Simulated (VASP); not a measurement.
**Hf: potential calculation**

System: Hf (P6₃/mmc, 2 atoms in the cell).
Method: Kohn-Sham DFT of a periodic cell, PBEsol with D4, VASP PAW PBE potentials, recommended, no spin polarisation (VASP 6.6.1).

The structure was built on a prototype by a generator; it need not be a known phase. It belongs to a series of runs on one base structure; here: ladder = pbesol-d4.

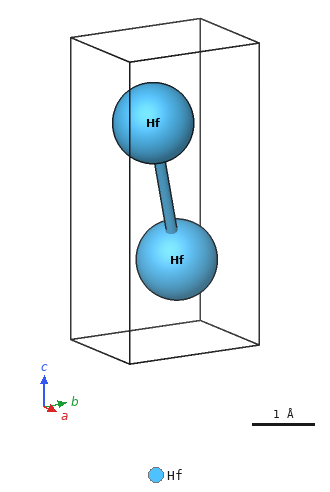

*The input geometry (ball-and-stick view of the cell of the calculation, seen slightly off an axis).*

Near neighbours in the crystal (not all of them lie inside the picture): Hf has 12 Hf at 3.08 to 3.15 Å.

INCAR:
```
PREC = Accurate
ENCUT = 520
EDIFF = 1E-7
ISMEAR = 1
SIGMA = 0.1
LREAL = False
LASPH = True
NELM = 80
ALGO = Normal
ISIF = 2
LWAVE = False
LCHARG = True
GGA = PS
IVDW = 13
LVHAR = True
```

KPOINTS:
```
regular mesh
0
Gamma
  16 16 8
```

POSCAR:
```
Hf                                      
1.0
    3.1495183915     -0.0000000000     -0.0000000000
   -1.5747591958      2.7275629367     -0.0000000000
   -0.0000000000      0.0000000000      4.9745862605
  Hf            
     2
Direct
     0.3333333300000021    0.6666666699999979    0.2500000000000000
     0.6666666699999979    0.3333333300000021    0.7500000000000000
```

Run as:
```bash
cat potpaw_PBE.64/Hf_pv/POTCAR > POTCAR
mpirun -np 1 vasp_std > vasp.out
```

OSZICAR:
```
N       E                     dE             d eps       ncg     rms          rms(c)
DAV:   1     0.465102506385E+02    0.46510E+02   -0.11868E+04  4224   0.137E+03
DAV:   2    -0.198331818726E+02   -0.66343E+02   -0.65214E+02  5268   0.270E+02
DAV:   3    -0.217325291966E+02   -0.18993E+01   -0.18671E+01  5726   0.307E+01
DAV:   4    -0.217484304769E+02   -0.15901E-01   -0.15887E-01  4820   0.349E+00
DAV:   5    -0.217486625200E+02   -0.23204E-03   -0.23203E-03  5720   0.339E-01    0.677E+01
DAV:   6    -0.212070364003E+02    0.54163E+00   -0.49109E-01  4440   0.532E+00    0.400E+01
DAV:   7    -0.210145983033E+02    0.19244E+00   -0.81112E-01  4458   0.658E+00    0.186E+00
DAV:   8    -0.210050367442E+02    0.95616E-02   -0.52748E-02  4614   0.178E+00    0.416E-01
DAV:   9    -0.210051489338E+02   -0.11219E-03   -0.11858E-03  5838   0.273E-01    0.216E-01
DAV:  10    -0.210051429615E+02    0.59723E-05   -0.48162E-05  4718   0.580E-02    0.292E-01
DAV:  11    -0.210051422421E+02    0.71944E-06   -0.76653E-06  5370   0.226E-02    0.153E-02
DAV:  12    -0.210051424155E+02   -0.17344E-06   -0.61696E-07  5026   0.624E-03    0.874E-03
DAV:  13    -0.210051423039E+02    0.11162E-06   -0.18877E-08  3216   0.118E-03    0.357E-03
DAV:  14    -0.210051422415E+02    0.62434E-07   -0.41874E-09  2880   0.605E-04
   1 F= -.21260953E+02 E0= -.21260897E+02  d E =-.170612E-03
```

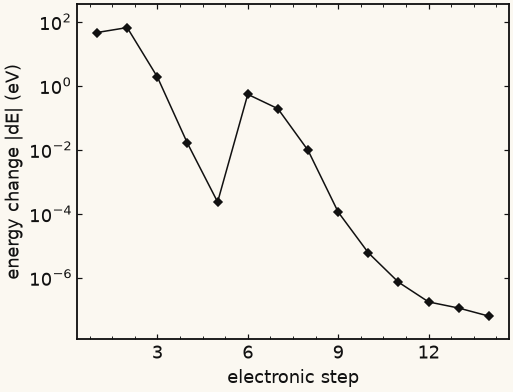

*Convergence of the self-consistent field: energy change |dE| against the electronic step.*

It takes 14 electronic steps. The density is held fixed in the first few steps, and dE rises again when its update begins.

Parts of OUTCAR:
```
PREC = Accurate
   ENCUT = 520
   EDIFF = 1E-7
   ISMEAR = 1
   LREAL = False
   LASPH = True
   NELM = 80
   ISIF = 2
   GGA = PS
   IVDW = 13

 ion  position               nearest neighbor table
   1  0.333  0.667  0.250-   2 3.08   2 3.08   2 3.08   2 3.08   2 3.08   2 3.08
   2  0.667  0.333  0.750-   1 3.08   1 3.08   1 3.08   1 3.08   1 3.08   1 3.08

  LATTYP: Found a hexagonal cell.
 ALAT       =     3.1495183915
 C/A-ratio  =     1.5794752220

  Lattice vectors:

 A1 = (   3.1495183915,   0.0000000000,   0.0000000000)
 A2 = (  -1.5747591958,   2.7275629367,   0.0000000000)
 A3 = (   0.0000000000,   0.0000000000,   4.9745862605)

Analysis of symmetry for initial positions (statically):
=====================================================================
 Subroutine PRICEL returns:
 Original cell was already a primitive cell.

 Routine SETGRP: Setting up the symmetry group for a
 hexagonal supercell.

 Subroutine GETGRP returns: Found 24 space group operations
 (whereof 12 operations were pure point group operations)
 out of a pool of 24 trial point group operations.

The static configuration has the point symmetry D_3d.
 The point group associated with its full space group is D_6h.

Analysis of symmetry for dynamics (positions and initial velocities):
=====================================================================
 Subroutine PRICEL returns:
 Original cell was already a primitive cell.

 Routine SETGRP: Setting up the symmetry group for a
 hexagonal supercell.

 Subroutine GETGRP returns: Found 24 space group operations
 (whereof 12 operations were pure point group operations)
 out of a pool of 24 trial point group operations.

The dynamic configuration has the point symmetry D_3d.
 The point group associated with its full space group is D_6h.

 Subroutine INISYM returns: Found 24 space group operations
 (whereof 12 operations are pure point group operations),
 and found     1 'primitive' translations

----------------------------------------------------------------------------------------

                                     Primitive cell

  volume of cell :      42.7342

  direct lattice vectors                    reciprocal lattice vectors
     3.149518392  0.000000000  0.000000000     0.317508862  0.183313827  0.000000000
    -1.574759196  2.727562937  0.000000000     0.000000000  0.366627654  0.000000000
     0.000000000  0.000000000  4.974586260     0.000000000  0.000000000  0.201021743

  length of vectors
     3.149518392  3.149518392  4.974586260     0.366627654  0.366627654  0.201021743

  position of ions in fractional coordinates (direct lattice)
     0.333333330  0.666666670  0.250000000
     0.666666670  0.333333330  0.750000000

  ion indices of the primitive-cell ions
   primitive index   ion index
                 1           1
                 2           2

----------------------------------------------------------------------------------------

 KPOINTS: regular mesh

Automatic generation of k-mesh.
 Grid dimensions read from file:
 generate k-points for:   16   16    8

 Generating k-lattice:

  Cartesian coordinates                     Fractional coordinates (reciprocal lattice)
     0.019844304  0.011457114  0.000000000     0.062500000 -0.000000000  0.000000000
     0.000000000  0.022914228  0.000000000     0.000000000  0.062500000  0.000000000
     0.000000000  0.000000000  0.025127718     0.000000000  0.000000000  0.125000000

  Length of vectors
     0.022914228  0.022914228  0.025127718

  Shift w.r.t. Gamma in fractional coordinates (k-lattice)
     0.000000000  0.000000000  0.000000000

 Subroutine IBZKPT returns following result:
 ===========================================

 Found    150 irreducible k-points:

 Following reciprocal coordinates:
            Coordinates               Weight
  0.000000  0.000000  0.000000      1.000000
  0.062500  0.000000  0.000000      6.000000
  0.125000  0.000000  0.000000      6.000000
  0.187500  0.000000  0.000000      6.000000
  0.250000  0.000000  0.000000      6.000000
  0.312500  0.000000  0.000000      6.000000
  0.375000  0.000000  0.000000      6.000000
  0.437500  0.000000  0.000000      6.000000
  0.500000  0.000000  0.000000      3.000000
  0.062500  0.062500  0.000000      6.000000
  0.125000  0.062500  0.000000     12.000000
  0.187500  0.062500  0.000000     12.000000
  0.250000  0.062500  0.000000     12.000000
  0.312500  0.062500  0.000000     12.000000
  0.375000  0.062500  0.000000     12.000000
  0.437500  0.062500  0.000000     12.000000
  0.125000  0.125000  0.000000      6.000000
  0.187500  0.125000  0.000000     12.000000
  0.250000  0.125000  0.000000     12.000000
  0.312500  0.125000  0.000000     12.000000
  0.375000  0.125000  0.000000     12.000000
  0.437500  0.125000  0.000000      6.000000
  0.187500  0.187500  0.000000      6.000000
  0.250000  0.187500  0.000000     12.000000
 [... further k-points ...]
   k-points           NKPTS =    150   k-points in BZ     NKDIM =    150   number of bands    NBANDS=     14
   number of dos      NEDOS =    301   number of ions     NIONS =      2
   total plane-waves  NPLWV =  23040
   dimension x,y,z NGX =    24 NGY =   24 NGZ =   40
   dimension x,y,z NGXF=    48 NGYF=   48 NGZF=   80
   ions per type =               2
   NGX,Y,Z   is equivalent  to a cutoff of  12.67, 12.67, 13.37 a.u.
   NGXF,Y,Z  is equivalent  to a cutoff of  25.34, 25.34, 26.74 a.u.
 SYSTEM =  unknown system
   PREC   = accura    normal or accurate (medium, high low for compatibility)
   ISTART =      0    job   : 0-new  1-cont  2-samecut
   ICHARG =      2    charge: 1-file 2-atom 10-const
   ISPIN  =      1    spin polarized calculation?
   LNONCOLLINEAR =      F non collinear calculations
   LSORBIT =      F    spin-orbit coupling
   LASPH  =      T    aspherical Exc in radial PAW
   ENCUT  =  520.0 eV  38.22 Ry    6.18 a.u.   5.86  5.86  9.25*2*pi/ulx,y,z
   NELM   =     80;   NELMIN=  2; NELMDL= -5     # of ELM steps
   EDIFF  = 0.1E-06   stopping-criterion for ELM
   LREAL  =      F    real-space projection
   EDIFFG = 0.1E-05   stopping-criterion for IOM
   NSW    =      0    number of steps for IOM
   IBRION =     -1    ionic relax: 0-MD 1-quasi-New 2-CG
   NFREE  =      0    steps in history (QN), initial steepest desc. (CG)
   ISIF   =      2    stress and relaxation
   ISYM   =      2    0-nonsym 1-usesym 2-fastsym
   POTIM  = 0.5000    time-step for ionic-motion
   TEBEG  =    0.0;   TEEND  =   0.0 temperature during run
   PSTRESS=    0.0 pullay stress
   NELECT =      20.0000    total number of electrons
   NUPDOWN=      -1.0000    fix difference up-down
   EMIN   =  10.00;   EMAX   =-10.00  energy-range for DOS
   EFERMI =   0.00;   METHOD = LEGACY
   ISMEAR =     1;   SIGMA  =   0.10  broadening in eV -4-tet -1-fermi 0-gaus
   EFERMI_NEDOS =   21; number of points for ismear=-14 and -15
   IALGO  =     38    algorithm
   IMIX   =      4    mixing-type and parameters
     AMIX     =   0.40;   BMIX     =  1.00
     AMIX_MAG =   1.60;   BMIX_MAG =  1.00
  volume/ion in A,a.u.               =      21.37       144.19
  Fermi-wavevector in a.u.,A,eV,Ry     =   1.271041  2.401919 21.980824  1.615545
  Thomas-Fermi vector in A             =   2.403996
   LORBIT       =      0    0 simple, 1 ext, 2 COOP (PROOUT), +10 PAW based schemes
   GGA     = PS    functional components
   LHFCALC =     F    Hartree Fock is set to
   AEXX    =    0.0000 exact exchange contribution
   IVDW    =    13    specifies the selected vdW correction
   VDW_S6         =  1.00000000  s6, scaling of the dipole-dipole dispersion
   VDW_S8         =  1.71885698  s8, scaling of the dipole-quadrupole dispersion
   VDW_A1         =  0.47901421  a1, scaling of the critical radii
   VDW_A2         =  5.96771589  a2, offset of the critical radii
   VDW_S9         =  1.00000000  s9, scaling of the three-body dispersion
   VDW_RADIUS     = 31.75063494  two-body interaction cutoff (in Angstroms)
   VDW_CNRADIUS   = 15.87531747  CN, coordination number cutoff (in Angstroms)
   LEPSILON=     F    determine dielectric tensor
   LRPA    =     F    only Hartree local field effects (RPA)
 non-spin polarized calculation
 Methfessel and Paxton  Order N= 1 SIGMA  =   0.10
  energy-cutoff  :      520.00
  volume of cell :       42.73
 maximum number of plane-waves:      1170
 NGX is ok and might be reduce to    24
   NGX = 11   NGY = 11   NGZ = 19

 number of electron      19.9999996 magnetization

 Free energy of the ion-electron system (eV)
  ---------------------------------------------------
  ext. energy  EPLUGINS =         0.00000000
  ---------------------------------------------------
  free energy    TOTEN  =       -21.00514224 eV

  energy without entropy =      -21.00497163  energy(sigma->0) =      -21.00508537

 E-fermi :   5.0913     XC(G=0): -11.6032     alpha+bet :-12.4883

 val. band max:        5.0760012898   @ k =   0.3125   0.3125   0.3750
 cond. band min:       5.0925621814   @ k =   0.3750   0.2500   0.3750
 fundamental gap:      0.0165608916
 Fermi energy:         5.0913473630

 k-point     1 :       0.0000    0.0000    0.0000
  band No.  band energies     occupation
      1     -25.9296      2.00000
      2     -25.0567      2.00000
      3     -25.0567      2.00000
      4     -24.9086      2.00000
      5     -24.9066      2.00000
      6     -24.9066      2.00000
      7      -2.4636      2.00000
      8       1.2220      2.00000
      9       5.9350     -0.00000
     10       6.2523     -0.00000
     11       6.2523     -0.00000
     12       6.5675     -0.00000
     13       7.1295      0.00000
     14       7.1295      0.00000

 k-point     2 :       0.0625    0.0000    0.0000
  band No.  band energies     occupation
      1     -25.9177      2.00000
      2     -25.0823      2.00000
      3     -25.0653      2.00000
      4     -24.9338      2.00000
      5     -24.9141      2.00000
      6     -24.9099      2.00000
      7      -2.3381      2.00000
      8       1.3459      2.00000
      9       5.7518     -0.00000
     10       5.8997     -0.00000
     11       6.3703     -0.00000
     12       6.8408     -0.00000
     13       6.9962     -0.00000
     14       7.2416      0.00000

 k-point     3 :       0.1250    0.0000    0.0000
  band No.  band energies     occupation
      1     -25.8829      2.00000
      2     -25.1552      2.00000
      3     -25.0894      2.00000
      4     -25.0099      2.00000
      5     -24.9306      2.00000
      6     -24.9198      2.00000
      7      -1.9724      2.00000
      8       1.6950      2.00000
      9       5.2698     -0.03004
     10       5.3610     -0.00092
     11       6.6176     -0.00000
     12       6.7209     -0.00000
     13       7.2583      0.00000
     14       7.2704      0.00000

 k-point     4 :       0.1875    0.0000    0.0000
  band No.  band energies     occupation
      1     -25.8278      2.00000
      2     -25.2643      2.00000
      3     -25.1242      2.00000
      4     -25.1202      2.00000
      5     -24.9582      2.00000
      6     -24.9355      2.00000
      7      -1.4002      2.00000
      8       2.1854      2.00000
      9       4.6452      2.00000
     10       4.8344      2.00169
     11       6.1914     -0.00000
     12       6.9271     -0.00000
     13       6.9712     -0.00000
     14       7.2930      0.00000

 k-point     5 :       0.2500    0.0000    0.0000
  band No.  band energies     occupation
      1     -25.7569      2.00000
      2     -25.3928      2.00000
      3     -25.2452      2.00000
      4     -25.1638      2.00000
      5     -24.9966      2.00000
      6     -24.9551      2.00000
      7      -0.6783      2.00000
      8       2.6076      2.00000
      9       4.0172      2.00000
     10       4.4817      2.00000
     11       5.8842     -0.00000
     12       6.5978     -0.00000
     13       6.6193     -0.00000
     14       8.0663      0.00000

 [... the levels of 18 k-points are left out ...]

 k-point    24 :       0.2500    0.1875    0.0000
  band No.  band energies     occupation
      1     -25.5783      2.00000
      2     -25.5491      2.00000
      3     -25.4814      2.00000
      4     -25.2546      2.00000
      5     -25.1091      2.00000
      6     -25.0948      2.00000
      7       1.1711      2.00000
      8       3.1493      2.00000
      9       3.3283      2.00000
     10       3.7827      2.00000
     11       5.4712     -0.00000
     12       6.0700     -0.00000
     13       6.3852     -0.00000
     14       9.0191      0.00000

 [... further k-points ...]

------------------------ aborting loop because EDIFF is reached ----------------------------------------

  DFT-D4 for vdW energy calculation

  Edisp (eV):   -0.25581

  FORCE on cell =-STRESS in cart. coord.  units (eV):
  Direction    XX          YY          ZZ          XY          YZ          ZX
  --------------------------------------------------------------------------------------
  -------------------------------------------------------------------------------------
  Total       0.00075     0.00075    -0.00231    -0.00000     0.00000     0.00000
  in kB       0.02812     0.02812    -0.08653    -0.00000     0.00000     0.00000
  external pressure =       -0.01 kB  Pullay stress =        0.00 kB

 VOLUME and BASIS-vectors are now :
 -----------------------------------------------------------------------------
  energy-cutoff  :      520.00
  volume of cell :       42.73
      direct lattice vectors                 reciprocal lattice vectors
     3.149518392  0.000000000  0.000000000     0.317508862  0.183313827  0.000000000
    -1.574759196  2.727562937  0.000000000     0.000000000  0.366627654  0.000000000
     0.000000000  0.000000000  4.974586260     0.000000000  0.000000000  0.201021743

 POSITION                                       TOTAL-FORCE (eV/Angst)
 -----------------------------------------------------------------------------------
     -0.00000      1.81838      1.24365        -0.000000     -0.000000      0.000000
      1.57476      0.90919      3.73094         0.000000      0.000000      0.000000
 -----------------------------------------------------------------------------------
    total drift:                               -0.000002      0.000001     -0.000000

  FREE ENERGIE OF THE ION-ELECTRON SYSTEM (eV)
  ---------------------------------------------------
  free  energy   TOTEN  =       -21.2609534383 eV

  energy  without entropy=      -21.2607828260  energy(sigma->0) =      -21.26089657
```

CONTCAR:
```
Hf
   1.00000000000000
     3.1495183915000000    0.0000000000000000    0.0000000000000000
    -1.5747591958000000    2.7275629367000001    0.0000000000000000
     0.0000000000000000    0.0000000000000000    4.9745862604999997
  Hf
     2
Direct
     0.3333333300000021    0.6666666699999979    0.2500000000000000
     0.6666666699999979    0.3333333300000021    0.7500000000000000

  0.00000000E+00  0.00000000E+00  0.00000000E+00
  0.00000000E+00  0.00000000E+00  0.00000000E+00
```

Summary:

- outcome: converged
- space group (tolerance 0.01 Å): P6₃/mmc (194)
- electrons treated: 20
- free energy: −21.2610 eV
- dispersion energy: −0.2558 eV
- Fermi energy of the self-consistent step: 5.091 eV
- gap on the k-point mesh: none (metallic)
- pressure: 0.00 GPa
- largest force (length of the vector): under 0.001 eV/Å
- hardware: 1 thread of Intel Xeon (Granite Rapids), 64 GiB of memory available, shared host
- wall time: 29 s
- peak memory: 0.21 GiB

Remarks:

Spin–orbit coupling is left out, which matters for Hf.
